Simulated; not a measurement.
ScGa5N6: geometry relaxation (part 1 of 2)

- system: ScGa5N6 (P4/mmm, 12 atoms in the cell)
- method: DFT PBE, scalar-relativistic, plane waves, PAW, no spin polarisation

The structure was made by a generator, so it may or may not be a known phase.

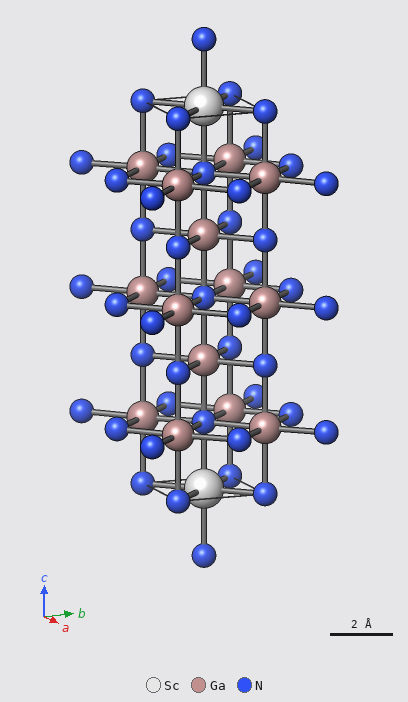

Figure 1. The starting structure (ball-and-stick view of the cell of the calculation, seen slightly off an axis; bonded neighbours outside the cell are drawn too). Near neighbours in the crystal (not all of them lie inside the picture): Sc has 6 N at 2.18 to 2.24 Å; Ga has 6 N at 2.06 to 2.22 Å; N has 6 Ga at 2.09 to 2.18 Å; N has 5 Ga at 2.06 to 2.18 Å and 1 Sc at 2.24 Å; N has 2 Ga at 2.22 Å and 4 Sc at 2.18 Å.

Input:
```yaml
crystal:
  lattice:
    - [3.0768263325, 0.0, 0.0]
    - [0.0, 3.0768263325, 0.0]
    - [0.0, 0.0, 12.8109345763]
  atoms:
    - { symbol: Sc, position: [0.5, 0.5, 0.0] }
    - { symbol: Ga, position: [0.0, 0.0, 0.8269252266] }
    - { symbol: Ga, position: [0.0, 0.0, 0.1730747734] }
    - { symbol: Ga, position: [0.5, 0.5, 0.3361188147] }
    - { symbol: Ga, position: [0.0, 0.0, 0.5] }
    - { symbol: Ga, position: [0.5, 0.5, 0.6638811853] }
    - { symbol: "N", position: [0.0, 0.0, 0.6638888695] }
    - { symbol: "N", position: [0.5, 0.5, 0.8250356539] }
    - { symbol: "N", position: [0.0, 0.0, 0.0] }
    - { symbol: "N", position: [0.5, 0.5, 0.1749643461] }
    - { symbol: "N", position: [0.0, 0.0, 0.3361111305] }
    - { symbol: "N", position: [0.5, 0.5, 0.5] }
basis:
  ecutwfc: 420
kpoints:
  mp_grid: { grid: [12, 12, 4] }
hamiltonian:
  xc: pbe
scf:
  occupations: { method: gaussian, width: 0.1 }
output:
  forces: true
  stress: true
  eigenvalues: true
  write_density: true
  write_potential: true
  elf: true
  volumetric_format: npy
relax:
  adjacent_minimum: "off"
  f_tol: 0.01
  max_steps: 80
  cell: { stress_tol: 0.05 }
```

Run on 1 thread of Intel Xeon @ 2.50GHz (Skylake/Cascade Lake), 189 GiB of memory available, shared host.

Launched with:
```bash
dft run input.yaml --threads 1 --pin off --max-ram 2560MiB --backend cpu --events-out ev --progress --plain --runs-dir out
```

Output:
```
Engine: dft, x86_64-unknown-linux-gnu
Pseudopotentials: kind: paw
Pseudopotential: Sc, paw, valence charge 11, recommended cutoff 420 eV (normal), Sc.paw
Pseudopotential: Ga, paw, valence charge 13, recommended cutoff 420 eV (normal), Ga.paw
Pseudopotential: N, paw, valence charge 5, recommended cutoff 420 eV (normal), N.paw
Functional definition: PBE
  parameter kappa = 0.804
  parameter beta = 0.06672455060314922
  exchange = pbe_x(kappa = kappa, mu = beta*pi^2/3)
  correlation = pbe_c(beta = beta)
Crystal: 12 atoms, lattice volume = 121.279 Å³
Basis set: ecut = 420 eV, 2355 PW (Γ), exchange–correlation on 48×48×180 points (8 copies of the dense FFT grid, shifted against one another)
Bands: 65, of which v1, the nominal top of the filled ones, is band 53 counted from 1 (52 counted from 0)
Symmetry: 16 space group operations
Space group: P4/mmm (ITA 123), of the structure as read, at distance tolerance 4.9e-5 Å
k-points: 84 of 576
Non-local potential: Sc, projectors of the file, l = 0: 3, l = 1: 2, l = 2: 3, l = 3: 1
Non-local potential: Ga, projectors of the file, l = 0: 2, l = 1: 2, l = 2: 3, l = 3: 1
Non-local potential: N, projectors of the file, l = 0: 2, l = 1: 2, l = 2: 1
PAW form: soft (Blöchl's): semilocal exchange-correlation on the pseudo side does not see the compensation charge
PAW one-centre angular grid: Sc, 590 points (default); XC on 64 Gauss nodes
PAW one-centre angular grid: Ga, 590 points (default); XC on 64 Gauss nodes
PAW one-centre angular grid: N, 110 points (default); XC on 64 Gauss nodes
Initial density: superposition of atomic densities (neutral atoms: chi_scale 0, normalization atom), corrected by the library's trained network
Initial wavefunctions: pseudopotential atomic-orbital guess
Functional: x = pbe(κ = 0.804, μ = 0.2195149727645171), c = pbe(β = 0.06672455060314922)
SCF iter   1: F=—  HF=-23358.170202 eV  |F-HF|=—  |Δ(HF+E_count)|=         —  Δρ=2.81e-3  dr2=4.36e-3  ethr=1.77e-3  ⟨swp⟩=6.9  Hψ=22299  notcnv=0  defer=22
preconditioner: auto → Resta (q_TF=auto, 2.668 Å⁻¹)  ε∞=5.5  [insulator: Δε(μ)=0.326 eV  Ē_g=16.171 eV  σ=0.100 eV  W_gap=0.52  n_scr=38 (ndim 8)  ℏωp=34.4 eV  f_vac=0.000  D(μ)=0.08/eV (n_scr^D=0)  ε∞_Penn≈5.5]
SCF iter   2: F=—  HF=-23358.170070 eV  |F-HF|=—  |Δ(HF+E_count)|=   1.32e-4  Δρ=1.56e-3  dr2=1.44e-3  ethr=4.12e-6  ⟨swp⟩=1.0  Hψ=6303  notcnv=0  defer=29
SCF iter   3: F=—  HF=-23358.170066 eV  |F-HF|=—  |Δ(HF+E_count)|=   3.95e-6  Δρ=1.59e-4  dr2=4.01e-5  ethr=1.36e-6  ⟨swp⟩=2.0  Hψ=6496  notcnv=0  defer=29
SCF iter   4: F=—  HF=-23358.170210 eV  |F-HF|=—  |Δ(HF+E_count)|=   1.44e-4  Δρ=7.62e-5  dr2=5.65e-6  ethr=3.79e-8  ⟨swp⟩=2.0  Hψ=9108  notcnv=0  defer=29
SCF iter   5: F=—  HF=-23358.170207 eV  |F-HF|=—  |Δ(HF+E_count)|=   3.11e-6  Δρ=2.52e-5  dr2=9.88e-7  ethr=5.33e-9  ⟨swp⟩=2.0  Hψ=8988  notcnv=0  defer=29
SCF iter   6: F=-23358.170207 eV  HF=-23358.170207 eV  |F-HF|=3.87e-8  |Δ(HF+E_count)|=   5.01e-7  Δρ=5.94e-6  dr2=6.97e-8  ethr=9.43e-11  ⟨swp⟩=12.2  Hψ=38335  notcnv=0
SCF 1 converged in 6 iterations: F = -23358.170207 eV  dr2 = 6.97e-8
  greatest PAW one-centre occupation: 0.998 electrons in one spin orbital (limit 2), on the Sc atom at site 0 (counted from 0), in its partial waves of l = 0
relax step   1: F+E_penalty+E_count = -23358.17020672 eV  Δ(F+E_penalty+E_count) = +0.000e0 eV  max|allowed force component| = 3.059e-2 eV/Å  Δτ_max = 0.0000 Å  P = -0.442 GPa  Ω = 121.279 Å³  (6 SCF iters, dr2 threshold 1.00e-7 eV, accepted)
Crystal: 12 atoms, lattice volume = 121.085 Å³
Initial density: handed on by an earlier stage of this run
Initial wavefunctions: those handed on with the density
iter 1 solved again at ethr=1.91e-7 eV; its pass at ethr=3.10e-3 eV (dr2=2.02e-4 eV) is discarded
SCF iter   1: F=—  HF=-23358.171206 eV  |F-HF|=—  |Δ(HF+E_count)|=         —  Δρ=3.42e-4  dr2=2.06e-4  ethr=1.91e-7  ⟨swp⟩=2.2  Hψ=21089  notcnv=0
preconditioner: auto → Resta (q_TF=auto, 2.668 Å⁻¹)  ε∞=5.5  [insulator: Δε(μ)=0.327 eV  Ē_g=16.188 eV  σ=0.100 eV  W_gap=0.55  n_scr=38 (ndim 8)  ℏωp=34.4 eV  f_vac=0.000  D(μ)=0.08/eV (n_scr^D=0)  ε∞_Penn≈5.5]
SCF iter   2: F=—  HF=-23358.171312 eV  |F-HF|=—  |Δ(HF+E_count)|=   1.07e-4  Δρ=1.44e-4  dr2=5.23e-5  ethr=1.91e-7  ⟨swp⟩=2.3  Hψ=6770  notcnv=0
SCF iter   3: F=—  HF=-23358.171302 eV  |F-HF|=—  |Δ(HF+E_count)|=   9.88e-6  Δρ=3.60e-5  dr2=2.54e-6  ethr=4.94e-8  ⟨swp⟩=2.0  Hψ=6931  notcnv=0
iter 4 did not close the SCF: its close was put off for the readings that it lacked (scf_convergence_deferred on its scf_iter line)
SCF iter   4: F=-23358.171301 eV  HF=-23358.171302 eV  |F-HF|=7.85e-7  |Δ(HF+E_count)|=   3.77e-7  Δρ=1.64e-5  dr2=4.61e-7  ethr=2.39e-9  ⟨swp⟩=2.0  Hψ=9128  notcnv=0
iter 5 did not close the SCF: its close was put off for the readings that it lacked (scf_convergence_deferred on its scf_iter line)
SCF iter   5: F=-23358.171302 eV  HF=-23358.171302 eV  |F-HF|=2.25e-8  |Δ(HF+E_count)|=   2.70e-7  Δρ=5.84e-6  dr2=4.53e-8  ethr=4.35e-10  ⟨swp⟩=2.0  Hψ=9481  notcnv=0
SCF iter   6: F=-23358.171302 eV  HF=-23358.171302 eV  |F-HF|=1.75e-9  |Δ(HF+E_count)|=   8.29e-9  Δρ=1.11e-6  dr2=1.98e-9  ethr=4.27e-11  ⟨swp⟩=5.8  Hψ=33399  notcnv=0
SCF 2 converged in 6 iterations: F = -23358.171302 eV  dr2 = 1.98e-9
relax step   2: F+E_penalty+E_count = -23358.17130177 eV  Δ(F+E_penalty+E_count) = -1.095e-3 eV  max|allowed force component| = 1.125e-2 eV/Å  Δτ_max = 0.0008 Å  P = -0.119 GPa  Ω = 121.085 Å³  energy of the carried Pulay correction = +6.822e-4 eV  (6 SCF iters, dr2 threshold 6.07e-7 eV, accepted)
Crystal: 12 atoms, lattice volume = 121.007 Å³
iter 1 solved again at ethr=3.47e-8 eV; its pass at ethr=3.10e-3 eV (dr2=3.68e-5 eV) is discarded
SCF iter   1: F=—  HF=-23358.171491 eV  |F-HF|=—  |Δ(HF+E_count)|=         —  Δρ=1.46e-4  dr2=3.79e-5  ethr=3.47e-8  ⟨swp⟩=2.1  Hψ=21996  notcnv=0
preconditioner: auto → Resta (q_TF=auto, 2.669 Å⁻¹)  ε∞=5.5  [insulator: Δε(μ)=0.327 eV  Ē_g=16.195 eV  σ=0.100 eV  W_gap=0.54  n_scr=38 (ndim 8)  ℏωp=34.4 eV  f_vac=0.000  D(μ)=0.08/eV (n_scr^D=0)  ε∞_Penn≈5.5]
SCF iter   2: F=—  HF=-23358.171629 eV  |F-HF|=—  |Δ(HF+E_count)|=   1.38e-4  Δρ=6.46e-5  dr2=1.03e-5  ethr=3.47e-8  ⟨swp⟩=2.1  Hψ=9033  notcnv=0
SCF iter   3: F=—  HF=-23358.171627 eV  |F-HF|=—  |Δ(HF+E_count)|=   2.04e-6  Δρ=1.55e-5  dr2=5.84e-7  ethr=9.74e-9  ⟨swp⟩=2.0  Hψ=6868  notcnv=0
SCF iter   4: F=—  HF=-23358.171627 eV  |F-HF|=—  |Δ(HF+E_count)|=   7.84e-8  Δρ=8.24e-6  dr2=8.50e-8  ethr=5.51e-10  ⟨swp⟩=2.0  Hψ=9423  notcnv=0
iter 5 did not close the SCF: its close was put off for the readings that it lacked (scf_convergence_deferred on its scf_iter line)
SCF iter   5: F=-23358.171626 eV  HF=-23358.171626 eV  |F-HF|=3.09e-9  |Δ(HF+E_count)|=   6.86e-8  Δρ=2.62e-6  dr2=7.73e-9  ethr=8.02e-11  ⟨swp⟩=2.0  Hψ=9498  notcnv=0
SCF iter   6: F=-23358.171626 eV  HF=-23358.171626 eV  |F-HF|=3.17e-10  |Δ(HF+E_count)|=  7.97e-10  Δρ=5.84e-7  dr2=5.48e-10  ethr=7.29e-12  ⟨swp⟩=5.1  Hψ=29428  notcnv=0
SCF 3 converged in 6 iterations: F = -23358.171626 eV  dr2 = 5.48e-10
relax step   3: F+E_penalty+E_count = -23358.17162644 eV  Δ(F+E_penalty+E_count) = -3.247e-4 eV  max|allowed force component| = 1.464e-3 eV/Å  Δτ_max = 0.0005 Å  P = +0.010 GPa  Ω = 121.007 Å³  energy of the carried Pulay correction = +9.562e-4 eV  (6 SCF iters, dr2 threshold 6.57e-8 eV, accepted)
Crystal: 12 atoms, lattice volume = 121.012 Å³
iter 1 solved again at ethr=3.63e-9 eV; its pass at ethr=3.10e-3 eV (dr2=3.85e-6 eV) is discarded
SCF iter   1: F=—  HF=-23358.171473 eV  |F-HF|=—  |Δ(HF+E_count)|=         —  Δρ=7.33e-5  dr2=4.11e-6  ethr=3.63e-9  ⟨swp⟩=2.1  Hψ=22797  notcnv=0
preconditioner: auto → Resta (q_TF=auto, 2.669 Å⁻¹)  ε∞=5.5  [insulator: Δε(μ)=0.328 eV  Ē_g=16.196 eV  σ=0.100 eV  W_gap=0.55  n_scr=38 (ndim 8)  ℏωp=34.4 eV  f_vac=0.000  D(μ)=0.08/eV (n_scr^D=0)  ε∞_Penn≈5.5]
SCF iter   2: F=—  HF=-23358.171617 eV  |F-HF|=—  |Δ(HF+E_count)|=   1.44e-4  Δρ=3.71e-5  dr2=1.14e-6  ethr=3.63e-9  ⟨swp⟩=2.0  Hψ=9826  notcnv=0
SCF iter   3: F=—  HF=-23358.171616 eV  |F-HF|=—  |Δ(HF+E_count)|=   2.17e-7  Δρ=4.23e-6  dr2=2.89e-8  ethr=1.08e-9  ⟨swp⟩=2.0  Hψ=9123  notcnv=0
iter 4 did not close the SCF: its close was put off for the readings that it lacked (scf_convergence_deferred on its scf_iter line)
SCF iter   4: F=-23358.171616 eV  HF=-23358.171616 eV  |F-HF|=2.96e-9  |Δ(HF+E_count)|=   1.53e-9  Δρ=1.61e-6  dr2=5.03e-9  ethr=2.72e-11  ⟨swp⟩=2.3  Hψ=8829  notcnv=0
iter 5 did not close the SCF: its close was put off for the readings that it lacked (scf_convergence_deferred on its scf_iter line)
SCF iter   5: F=-23358.171616 eV  HF=-23358.171616 eV  |F-HF|=6.91e-10  |Δ(HF+E_count)|=  5.60e-10  Δρ=5.98e-7  dr2=2.96e-10  ethr=4.75e-12  ⟨swp⟩=2.0  Hψ=9700  notcnv=0
SCF iter   6: F=-23358.171616 eV  HF=-23358.171616 eV  |F-HF|=1.56e-10  |Δ(HF+E_count)|=  1.96e-10  Δρ=2.75e-7  dr2=6.77e-11  ethr=1.00e-12  ⟨swp⟩=4.7  Hψ=27992  notcnv=0
SCF 4 converged in 6 iterations: F = -23358.171616 eV  dr2 = 6.77e-11
relax step   4: F+E_penalty+E_count = -23358.17161650 eV  Δ(F+E_penalty+E_count) = +9.943e-6 eV  max|allowed force component| = 4.104e-3 eV/Å  Δτ_max = 0.0003 Å  P = +0.001 GPa  Ω = 121.012 Å³  energy of the carried Pulay correction = +9.379e-4 eV  (6 SCF iters, dr2 threshold 1.20e-8 eV, accepted)
Initial wavefunctions: pseudopotential atomic-orbital guess (no wavefunctions were taken with the density)
iter 1 solved again at ethr=1.88e-9 eV; its pass at ethr=3.10e-3 eV (dr2=1.99e-6 eV) is discarded
SCF iter   1: F=—  HF=-23358.170521 eV  |F-HF|=—  |Δ(HF+E_count)|=         —  Δρ=1.47e-5  dr2=6.40e-8  ethr=1.88e-9  ⟨swp⟩=3.5  Hψ=38401  notcnv=0
preconditioner: auto → Resta (q_TF=auto, 2.669 Å⁻¹)  ε∞=5.5  [insulator: Δε(μ)=0.328 eV  Ē_g=16.197 eV  σ=0.100 eV  W_gap=0.55  n_scr=38 (ndim 8)  ℏωp=34.4 eV  f_vac=0.000  D(μ)=0.08/eV (n_scr^D=0)  ε∞_Penn≈5.5]
SCF iter   2: F=—  HF=-23358.170666 eV  |F-HF|=—  |Δ(HF+E_count)|=   1.45e-4  Δρ=7.79e-6  dr2=1.64e-8  ethr=6.04e-11  ⟨swp⟩=2.3  Hψ=9964  notcnv=0
SCF iter   3: F=—  HF=-23358.170666 eV  |F-HF|=—  |Δ(HF+E_count)|=   2.07e-8  Δρ=2.83e-6  dr2=2.34e-9  ethr=1.55e-11  ⟨swp⟩=2.1  Hψ=9795  notcnv=0
SCF iter   4: F=—  HF=-23358.170666 eV  |F-HF|=—  |Δ(HF+E_count)|=   2.77e-9  Δρ=4.69e-7  dr2=1.48e-10  ethr=2.21e-12  ⟨swp⟩=2.0  Hψ=9757  notcnv=0
iter 5 did not close the SCF: its close was put off for the readings that it lacked (scf_convergence_deferred on its scf_iter line)
SCF iter   5: F=-23358.170666 eV  HF=-23358.170666 eV  |F-HF|=0.00e0  |Δ(HF+E_count)|=  1.53e-10  Δρ=1.02e-7  dr2=5.30e-12  ethr=1.00e-12  ⟨swp⟩=2.0  Hψ=7765  notcnv=0  defer=2
SCF iter   6: F=-23358.170666 eV  HF=-23358.170666 eV  |F-HF|=3.64e-12  |Δ(HF+E_count)|=  7.28e-12  Δρ=3.14e-8  dr2=5.29e-13  ethr=1.00e-12  ⟨swp⟩=5.7  Hψ=25207  notcnv=0
SCF 5 converged in 6 iterations: F = -23358.170666 eV  dr2 = 5.29e-13
relax step   5: F+E_penalty+E_count = -23358.17066566 eV  Δ(F+E_penalty+E_count) = +9.508e-4 eV  max|allowed force component| = 4.054e-3 eV/Å  Δτ_max = 0.0000 Å  P = -0.009 GPa  Ω = 121.012 Å³  stress off target by 3.07e-2 GPa  SCF on the basis re-selected at this cell (its energy is not comparable with the rows above)  (6 SCF iters)
```

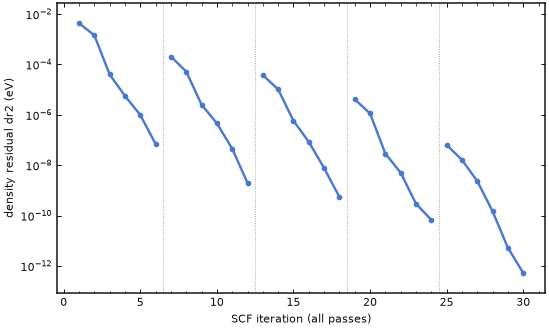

Figure 2. Convergence of the self-consistent field: density residual dr2 against the SCF iteration. The dotted lines part the SCF passes of the relaxation: geometry steps, rejected trials and re-solves on a re-selected basis. The 5 passes take 6 iterations each, 30 in all.

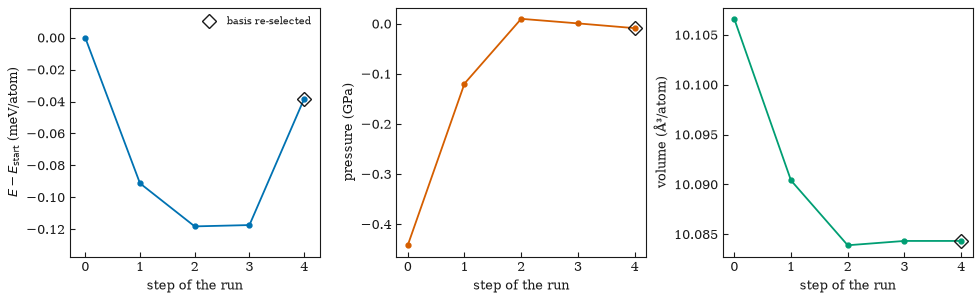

Figure 3. Progress of the relaxation, step by step (the first geometry is step 0 here and step 1 in the log). No atom moves by more than 0.005 Å relative to the cell. The volume changes by −0.2 %, with a = b 3.077 → 3.074 Å (−0.1 %), c 12.811 → 12.808 Å (0.0 %). The space group stays P4/mmm (No. 123). After 3 geometry steps the energy has fallen by 0.1 meV per atom. The largest force component goes from 0.031 to 0.0041 eV/Å. The pressure goes from −0.44 to −0.01 GPa. A last SCF at the same geometry on a re-selected plane-wave basis shifts the energy by +0.1 meV per atom. (Atoms are counted from 1 in the order of the input.)

```
basis re-selected at this cell: Δ(F+E_penalty+E_count) = +9.508e-4 eV, ΔP = -0.009 GPa vs the last step (what re-selecting the basis moved, of the pressure what is left beyond the Pulay correction that the steps carried, after the strain that the cell walked since its last selection, with what the two solves' SCF thresholds leave and, on support functions, any second-order correction that the steps lacked; it is no measure of the basis error at this ecutwfc). This SCF's stress stands 3.07e-2 GPa from its target on what of the cell is left free (relax.cell.stress_tol is 5.00e-2 GPa) and its largest allowed force component is 4.05e-3 eV/Å (relax.f_tol is 1.00e-2 eV/Å): within both
SCF converged after 6 iterations
Free energy (F): -23358.170666 eV
Harris-Foulkes:  -23358.170666 eV  (|F-HF|=3.64e-12)
Internal energy: -23358.170245 eV  (E = F + TS)
E sigma→0 (E₀):  -23358.170455 eV
Entropy (-TS):   -0.000421 eV (-0.035 meV/atom)
Fermi energy:    12.606069 eV
--- Per-component energies (eV) ---
  E_band       = 83.317436
  E_kinetic    = 1628.332696
  E_local      = -9560.371260  (includes V_loc(G=0)·N_el)
  E_nonlocal   = 2509.330669
  E_hartree    = 4366.364521
  E_xc         = -807.316051
  E_vxc        = -875.966868  (∫ρ·V_xc dr)
  E_paw        = -11700.195942  (= ΣΔE_a)
  E_vpaw       = -2350.736828  (= ΣTr[D̂ρ^β])
  E_aug_tail   = -0.000039  (compensation charges beyond the density's cutoff)
  E_ewald      = -9794.314840
  E_smearing   = -0.000421  (= −TS)
  E_closure    = 0.000000  (closes the sum)
  Σ components = -23358.170666   (vs F -23358.170666, Δ=0.00e0)
```

The PBE cell relaxation behind this (12 atoms in its input) took 7.1 min on one thread of Intel Xeon at 2.5 GHz (Skylake/Cascade Lake). The machine was shared, so the time is rough. The program was a development build.
